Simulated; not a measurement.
## Si₃H₈ (charge +1): single-point calculation

- system: Si₃H₈, charge +1, multiplicity 2
- method: B3LYP/def2-SVP, UKS

The geometry was optimised with r2SCAN/def2-SVP.

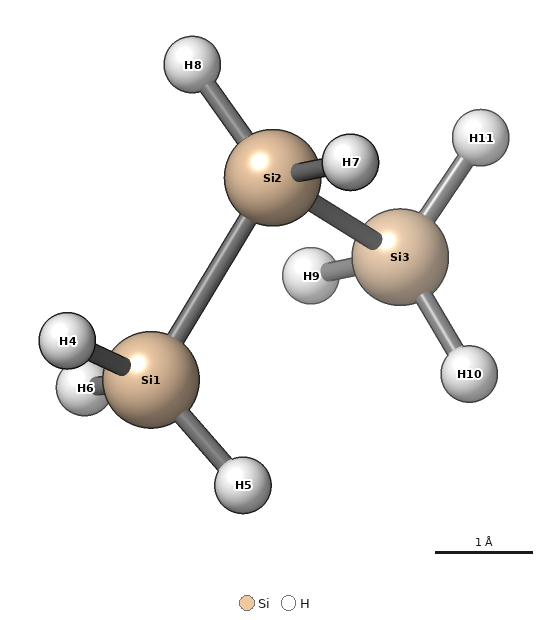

Fig. 1: The structure as given in the input (ball-and-stick view, seen at a tilt; atoms are numbered from 1 in the order of the input).

The input
```yaml
crystal:
  periodic: [false, false, false]
  atoms:
    - {symbol: Si, position_ang: [-1.059542, 1.387208, -0.408217]}
    - {symbol: Si, position_ang: [-0.582143, -1.016406, -0.373624]}
    - {symbol: Si, position_ang: [1.552999, -0.525645, 0.724924]}
    - {symbol: H, position_ang: [-2.385953, 1.200733, -1.078492]}
    - {symbol: H, position_ang: [-0.019690, 2.032269, -1.244946]}
    - {symbol: H, position_ang: [-1.127919, 1.844870, 1.000113]}
    - {symbol: H, position_ang: [-0.406695, -1.583206, -1.736023]}
    - {symbol: H, position_ang: [-1.514768, -1.771592, 0.502776]}
    - {symbol: H, position_ang: [1.243420, 0.104052, 2.030745]}
    - {symbol: H, position_ang: [2.354196, 0.296950, -0.212589]}
    - {symbol: H, position_ang: [1.946067, -1.969233, 0.795324]}
basis:
  gaussian:
    orbitals: def2-SVP
total_charge: 1
magnetization:
  spin_polarized: true
  initial_magnetization: 1
hamiltonian:
  xc: {name: B3LYP}
```

Machine: 1 thread of Intel Xeon (Granite Rapids), 32 GiB of memory available, shared host.

Launch command:
```bash
dft run in.yaml --threads 1 --pin off --max-ram 3480MiB --events-out events.jsonl --progress --plain --runs-dir runs
```

Log
```
Functional definition: B3LYP
  name "B3LYP"
  parameter a0 = 0.2
  parameter ax = 0.72
  parameter ac = 0.81
  exchange = (1 - a0 - ax)*slater_x + ax*b88_x + a0*exact_x
  correlation = (1 - ac)*vwn_rpa_c + ac*lyp_c
917 factors; integrals over basis functions are off by at most 1.1e-3 eV
mean field evaluation 1: about -23747.2278 eV, gradient 8.8e0 eV
mean field evaluation 2: about -23747.8302 eV, gradient 3.5e0 eV
mean field evaluation 4: about -23747.9242 eV, gradient 1.7e-1 eV
mean field evaluation 8: about -23747.9530 eV, gradient 6.6e-3 eV
mean field evaluation 16: about -23747.9530 eV, gradient 1.2e-5 eV
mean field -23747.95298474 eV, -872.7211752484 hartree, gradient 1.2e-5 eV, S^2 0.753788; 0 other end points of the search recorded, 0 dependent functions left out
reference -23747.95326063 eV, -872.7211853874 hartree; 25, 24 occupied and 69, 70 virtual orbitals, 917 factors
Total energy: -23747.95326063 eV, -872.7211853874 hartree
```

Results in brief

- outcome: converged
- total energy: −872.721185 hartree
- basis functions: 94
- ⟨S²⟩: 0.754
- SCF solution under orbital rotations: stable
- wall time: 3 s
- peak memory: 0.25 GiB
